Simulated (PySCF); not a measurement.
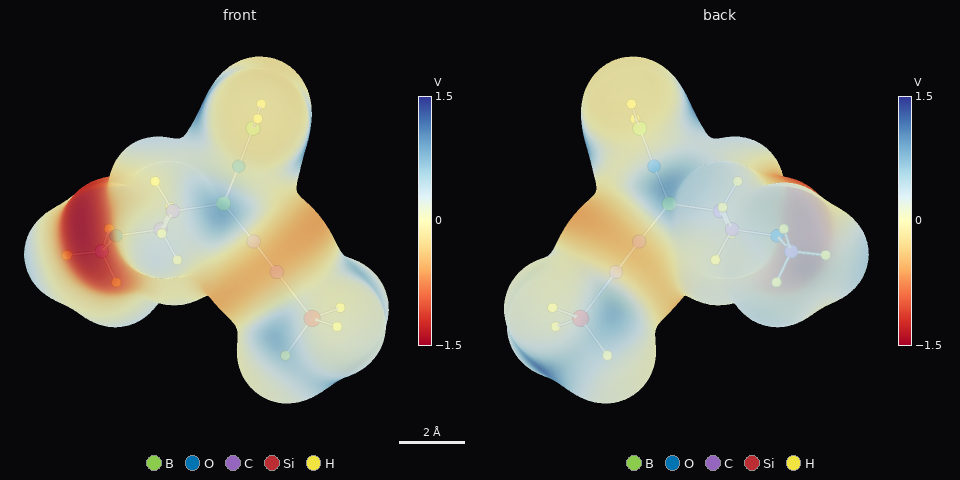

The picture shows: C₅H₁₂B₂O₂Si (SMILES BOB(C#C[SiH3])CCOC). The molecular electrostatic potential painted on the density surface at 0.001 e/bohr³, seen from the front and from behind; the colour scale runs from red (negative) to blue (positive).

Geometry: GFN2-xTB.

Theory: PBE0/pcSseg-1, SCF density, gas phase, non-relativistic in PySCF.

The calculation's input:

```
{"job": {"kind": "nmr", "xc": "PBE0", "basis": "pcSseg-1"}, "charge": 0, "multiplicity": 1}
B     -1.733512     3.301331     1.064469
O     -1.287806     2.219760     0.508558
B     -0.810141     1.138420    -0.043768
C     -1.630452    -0.153089    -0.073010
C     -2.259320    -1.188482    -0.107555
Si    -3.217148    -2.768889    -0.154440
C      0.661100     1.132311    -0.696437
C      1.554073     0.042938    -0.108804
O      2.812397     0.083425    -0.748209
C      3.715268    -0.859074    -0.238985
H     -1.533357     3.489534     2.212827
H     -2.333154     4.085746     0.417746
H     -4.464190    -2.531338    -0.885979
H     -3.496304    -3.171424     1.226960
H     -2.407708    -3.787198    -0.829942
H      1.159817     2.093193    -0.562342
H      0.595643     0.954854    -1.771989
H      1.090801    -0.946305    -0.251612
H      1.684723     0.197929     0.974818
H      3.910272    -0.688408     0.828210
H      4.641087    -0.743527    -0.799121
H      3.337499    -1.882323    -0.363029
```

Launched as:

```sh
OMP_NUM_THREADS=1 python probes_run.py task.json out
```

### Describe the electrostatic potential map.

The most negative region (about −1.4 V) lies over O9, the most positive (about +1.1 V) over B1 and Si6. O9 is a likely acceptor of a hydrogen bond.

### What dipole moment does the calculation give?

Its dipole moment is 1.54 D.

Timing: the PBE0/pcSseg-1 NMR shielding run behind this (22 atoms in its input) took 84 s on one thread of Arm Neoverse V1, with a peak memory of 1.1 GiB. The host was shared, so the time is rough.
